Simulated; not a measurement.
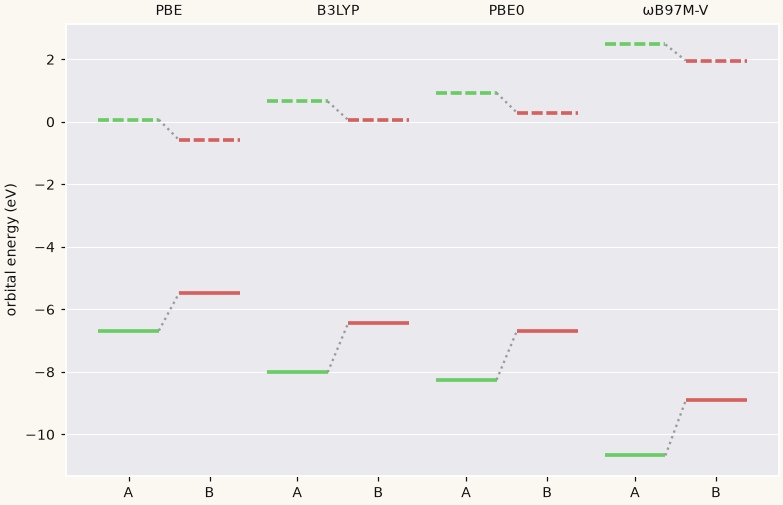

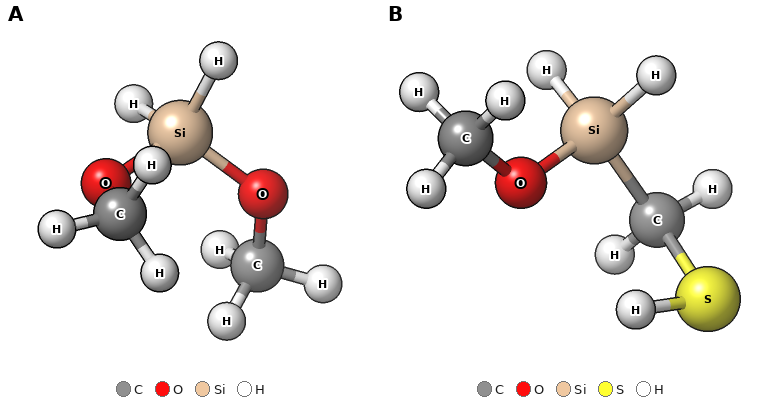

One change: A, C₂H₈O₂Si (SMILES CO[SiH2]OC), becomes B, C₂H₈OSSi (SMILES CO[SiH2]CS). CH₃O (bound through O) on Si is replaced by CH₃S (bound through C). HOMO (solid) and LUMO (dashed) computed in def2-TZVPP at PBE0-D4/def2-TZVP geometries, both minima by their frequencies, gas phase. Empty levels above zero depend strongly on the basis.

Q: What does the change do to HOMO and LUMO?

A: PBE: the HOMO rises by 1.21 eV, the LUMO falls by 0.65 eV, and the separation goes from 6.75 to 4.89 eV. B3LYP: the HOMO rises by 1.56 eV, the LUMO falls by 0.59 eV, and the separation goes from 8.66 to 6.51 eV. PBE0: the HOMO rises by 1.56 eV, the LUMO falls by 0.63 eV, and the separation goes from 9.18 to 6.99 eV. ωB97M-V: the HOMO rises by 1.76 eV, the LUMO falls by 0.51 eV, and the separation goes from 13.15 to 10.87 eV.

Q: Do the functionals agree on the effect?

A: They agree on the direction for both levels; the HOMO shift lies between 1.21 and 1.76 eV and the LUMO shift between −0.65 and −0.51 eV, while the separations themselves differ by up to 6.4 eV between functionals.

Known limits of this run: one conformer of each flexible molecule.
